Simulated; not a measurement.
# CF2 (charge +2): geometry relaxation

- system: CF2, charge +2, multiplicity 3
- method: SVWN5/cc-pV(D+d)Z, ROKS, dispersion D3(BJ)-ATM

The geometry comes from this level: PBE0-D4/def2-TZVP. Figures and captions count atoms from 1; the log counts them from 0 in places.

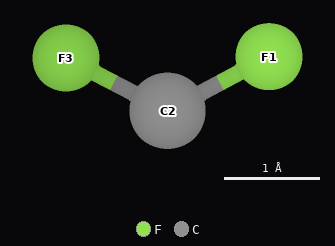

Fig. 1: The input geometry (ball-and-stick view, seen on its broad side; atoms are numbered from 1 in the order of the input).

**Input**
```yaml
crystal:
  periodic: [false, false, false]
  atoms:
    - {symbol: F, position_ang: [0.379110, 0.972980, 0.316190]}
    - {symbol: C, position_ang: [0.275710, -0.221360, 0.127270]}
    - {symbol: F, position_ang: [-0.654830, -0.751620, -0.443470]}
basis:
  gaussian:
    orbitals: cc-pV_D+d_Z.json
total_charge: 2
magnetization:
  spin_polarized: false
  initial_magnetization: 2
hamiltonian:
  xc: {name: SVWN5}
  dispersion: {method: d3bjatm, functional: pbe0}
accuracy: high
relax: {}
output: {orbitals: {seedname: orbitals}}
```

Machine: 1 thread of Arm Neoverse V2, 24 GiB of memory available, shared host.

Launched with:
```bash
dft run job.yaml --threads 1 --pin off --max-ram 3480MiB --events-out events.jsonl --progress --plain --runs-dir runs
```

**Output**
```
The last accepted step is kept in runs//last_step.txt (removed where the run ends without a failure and the disk answers)
Functional definition: SVWN5
  name "SVWN5"
  exchange = slater_x
  correlation = vwn5_c
866 factors; integrals over basis functions are off by at most 1.9e-9 eV
mean field evaluation 1: about -6377.4098 eV, gradient 7.9e1 eV
mean field evaluation 2: about -6377.3986 eV, gradient 7.9e1 eV
mean field evaluation 4: about -6385.3165 eV, gradient 2.0e1 eV
mean field evaluation 8: about -6386.8214 eV, gradient 1.0e0 eV
mean field evaluation 16: about -6386.8190 eV, gradient 1.2e-4 eV
mean field evaluation 32: about -6386.2908 eV, gradient 6.4e-1 eV
mean field -6386.81898945 eV, -234.7112687207 hartree, gradient 2.0e-8 eV, S^2 2.000000; 5 other end points of the search recorded, 0 dependent functions left out
the calculation of the forces begins
reference -6386.81899058 eV, -234.7112687624 hartree; 12, 10 occupied and 30, 32 virtual orbitals, 866 factors
relax step   1: F+E_penalty+E_count = -6386.83395229 eV  Δ(F+E_penalty+E_count) = +0.000e0 eV  max|allowed force component| = 4.264e0 eV/Å  Δτ_max = 0.0000 Å  (129 SCF iters, accepted)
these checks for a lower state are left out or cut short: starts, cluster_reference, orbital_swaps, neighbouring_geometries, increment
866 factors; integrals over basis functions are off by at most 2.1e-9 eV
mean field evaluation 64: about -6387.0998 eV, gradient 5.3e-9 eV
mean field -6387.09975640 eV, -234.7215867159 hartree, gradient 5.1e-9 eV, S^2 2.000000; 0 other end points of the search recorded, 0 dependent functions left out
the calculation of the forces begins
reference -6387.09975754 eV, -234.7215867577 hartree; 12, 10 occupied and 30, 32 virtual orbitals, 866 factors
relax step   2: F+E_penalty+E_count = -6387.11470970 eV  Δ(F+E_penalty+E_count) = -2.808e-1 eV  max|allowed force component| = 2.124e0 eV/Å  Δτ_max = 0.0384 Å  (38 SCF iters, accepted)
these checks for a lower state are left out or cut short: starts, cluster_reference, orbital_swaps, neighbouring_geometries, increment
867 factors; integrals over basis functions are off by at most 2.7e-9 eV
mean field -6387.24810443 eV, -234.7270384054 hartree, gradient 2.3e-8 eV, S^2 2.000000; 0 other end points of the search recorded, 0 dependent functions left out
the calculation of the forces begins
reference -6387.24810557 eV, -234.7270384475 hartree; 12, 10 occupied and 30, 32 virtual orbitals, 867 factors
relax step   3: F+E_penalty+E_count = -6387.26307063 eV  Δ(F+E_penalty+E_count) = -1.484e-1 eV  max|allowed force component| = 5.972e-1 eV/Å  Δτ_max = 0.0664 Å  (35 SCF iters, accepted)
these checks for a lower state are left out or cut short: starts, cluster_reference, orbital_swaps, neighbouring_geometries, increment
870 factors; integrals over basis functions are off by at most 2.2e-9 eV
mean field -6387.27292699 eV, -234.7279506179 hartree, gradient 2.6e-8 eV, S^2 2.000000; 0 other end points of the search recorded, 0 dependent functions left out
the calculation of the forces begins
reference -6387.27292814 eV, -234.7279506600 hartree; 12, 10 occupied and 30, 32 virtual orbitals, 870 factors
relax step   4: F+E_penalty+E_count = -6387.28791043 eV  Δ(F+E_penalty+E_count) = -2.484e-2 eV  max|allowed force component| = 9.565e-2 eV/Å  Δτ_max = 0.0313 Å  (35 SCF iters, accepted)
these checks for a lower state are left out or cut short: starts, cluster_reference, orbital_swaps, neighbouring_geometries, increment
870 factors; integrals over basis functions are off by at most 2.2e-9 eV
mean field -6387.27358014 eV, -234.7279746207 hartree, gradient 2.1e-8 eV, S^2 2.000000; 0 other end points of the search recorded, 0 dependent functions left out
the calculation of the forces begins
reference -6387.27358129 eV, -234.7279746628 hartree; 12, 10 occupied and 30, 32 virtual orbitals, 870 factors
relax step   5: F+E_penalty+E_count = -6387.28856638 eV  Δ(F+E_penalty+E_count) = -6.560e-4 eV  max|allowed force component| = 9.124e-3 eV/Å  Δτ_max = 0.0061 Å  (37 SCF iters, accepted)
870 factors; integrals over basis functions are off by at most 2.2e-9 eV
mean field evaluation 96: about -6387.2783 eV, gradient 5.9e-2 eV
mean field evaluation 128: about -6386.4443 eV, gradient 6.2e-5 eV
mean field evaluation 160: about -6373.4939 eV, gradient 5.2e1 eV
```

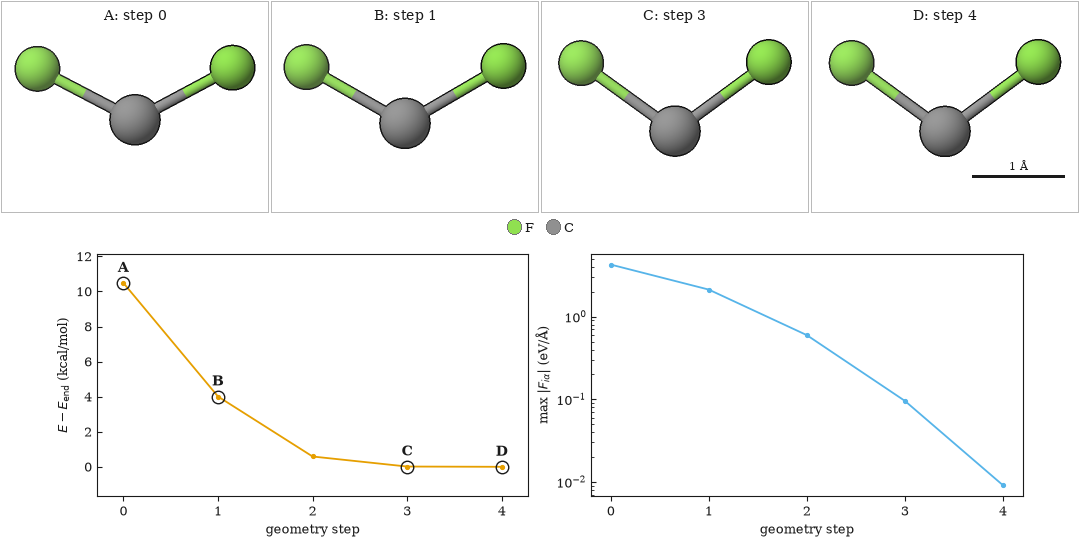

Fig. 2: Frames of the relaxation (ball-and-stick view, seen on its broad side) above the curves, on which the letters mark them (the first geometry is step 0 here and step 1 in the log).

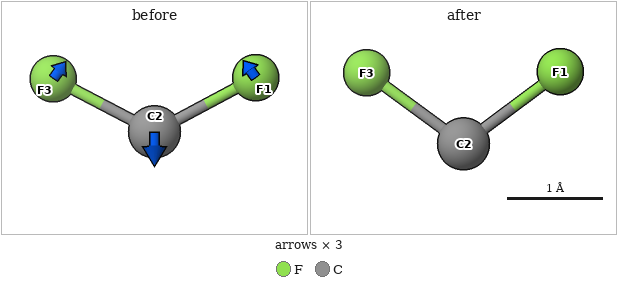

Fig. 3: Before (left) and after (right) the relaxation, at one scale (ball-and-stick view, seen on its broad side). The blue arrows give the displacements, magnified 3 times. The energy falls by 10.5 kcal/mol in 4 geometry steps. Largest force component: 4.3 eV/Å at the start, 0.0091 eV/Å at the end. The largest move after the best rigid fit is that of C2, 0.13 Å. By element the largest moves are C 0.13 Å, F 0.08 Å. Among the contacts that change: C2–F3 1.214 → 1.275 Å. Among the angles that change: F1–C2–F3 124.6° → 107.5°. (Atoms are counted from 1 in the order of the input.)

```
mean field -6387.27358014 eV, -234.7279746207 hartree, gradient 2.1e-8 eV, S^2 2.000000; 6 other end points of the search recorded, 0 dependent functions left out
the calculation of the forces begins
reference -6387.27358129 eV, -234.7279746628 hartree; 12, 10 occupied and 30, 32 virtual orbitals, 870 factors
Total energy: -6387.28856753 eV, -234.7285253970 hartree
Atom 0 at     0.309932     0.972810     0.278099 Å, force     0.001138     0.009124     0.001635 eV/Å
Atom 1 at     0.368972    -0.296236     0.170321 Å, force     0.005849    -0.004696     0.002700 eV/Å
Atom 2 at    -0.678914    -0.676574    -0.448430 Å, force    -0.006987    -0.004428    -0.004335 eV/Å
Dipole moment:     0.281970    -0.226382     0.130161 e Å
```

**Trajectory as extended XYZ (Å, eV, eV/Å), 5 frames, from step=1 to step=5**
```
3
Properties=species:S:1:pos:R:3:forces:R:3 step=1 energy=-6386.83395
F     0.3791    0.9730    0.3162   -0.8582   3.8366  -0.0483
C     0.2757   -0.2214    0.1273    4.2642  -3.4236   1.9684
F    -0.6548   -0.7516   -0.4435   -3.4060  -0.4131  -1.9202
3
Properties=species:S:1:pos:R:3:forces:R:3 step=2 energy=-6387.11471
F     0.3700    0.9926    0.3134   -0.8175   1.2605  -0.3106
C     0.3039   -0.2440    0.1403    2.1240  -1.7053   0.9805
F    -0.6739   -0.7486   -0.4536   -1.3066   0.4448  -0.6699
3
Properties=species:S:1:pos:R:3:forces:R:3 step=3 energy=-6387.26307
F     0.3353    0.9949    0.2945   -0.3310  -0.5972  -0.2482
C     0.3526   -0.2831    0.1628   -0.0365   0.0293  -0.0168
F    -0.6879   -0.7118   -0.4573    0.3675   0.5679   0.2650
3
Properties=species:S:1:pos:R:3:forces:R:3 step=4 energy=-6387.28791
F     0.3141    0.9764    0.2808   -0.0559  -0.0956  -0.0413
C     0.3663   -0.2941    0.1691   -0.0019   0.0015  -0.0009
F    -0.6804   -0.6823   -0.4499    0.0578   0.0941   0.0422
3
Properties=species:S:1:pos:R:3:forces:R:3 step=5 energy=-6387.28857
F     0.3099    0.9728    0.2781    0.0011   0.0091   0.0016
C     0.3690   -0.2962    0.1703    0.0058  -0.0047   0.0027
F    -0.6789   -0.6766   -0.4484   -0.0070  -0.0044  -0.0043
```

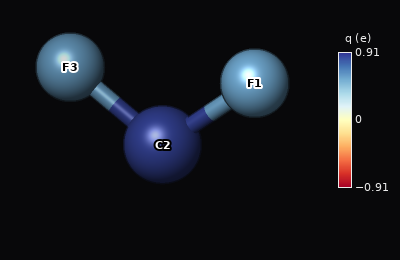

Fig. 4: Mulliken charges, as the colour of each atom (ball-and-stick view, seen at a tilt; atoms are numbered from 1 in the order of the input; Mulliken charges depend strongly on the basis). By element: F +0.57 and C +0.86 e.

**Results in brief**

```tsv
quantity	value
outcome	converged
total energy	−234.728525 hartree
SCF energy	−234.727975 hartree
dispersion energy	−0.000551 hartree
basis functions	42
largest force	0.009 eV/Å
⟨S²⟩	2.000
SCF solution under orbital rotations	stable
HOMO (either spin)	−27.37 eV
LUMO (either spin)	−23.85 eV
wall time	10 s
peak memory	0.19 GiB
```
